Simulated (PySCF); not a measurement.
```xyz
16

C    -2.6760    0.9673   -0.0201
C    -1.7878   -0.2107    0.3644
O    -1.5251   -1.0051   -0.7697
B    -0.3202   -1.2604   -1.2668
C     0.9818   -0.7459   -0.6507
C     2.0050   -0.3420   -0.1403
Si    3.5713    0.2550    0.6347
H    -3.5902    0.6073   -0.4856
H    -2.1572    1.6116   -0.7260
H    -2.9319    1.5435    0.8648
H    -0.8502    0.1467    0.8101
H    -2.3055   -0.8458    1.0936
H    -0.3018   -1.9346   -2.2295
H     3.2865    1.5222    1.3173
H     4.5799    0.4540   -0.4090
H     4.0140   -0.7541    1.6016
```

Geometry: GFN2-xTB.

These are results of PBE0/pcSseg-1, SCF density, gas phase, non-relativistic (PySCF), not measurements.

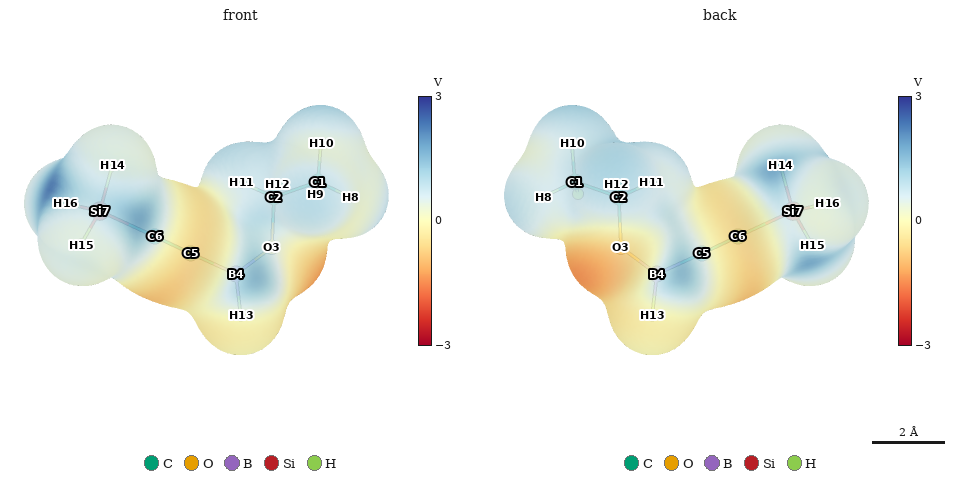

C$_{4}$H$_{9}$BOSi. The molecular electrostatic potential painted on the density surface at 0.004 e/bohr³, seen from the front and from behind; red is negative and blue positive.

> Where is the surface potential most negative and most positive?

The most negative region (about −1.4 V, or −32 kcal/mol for a unit charge) lies over O3, the most positive (about +2.2 V, or +51 kcal/mol for a unit charge) over Si7. O3 is a likely acceptor of a hydrogen bond.

> What dipole moment does the calculation give?

Its dipole moment is 2.08 D.

The PBE0/pcSseg-1 NMR shielding run behind this (16 atoms in its input) took 54 s of wall time on one thread of Arm Neoverse N1, with a peak memory of 0.77 GiB. The host was shared, so the time is rough.
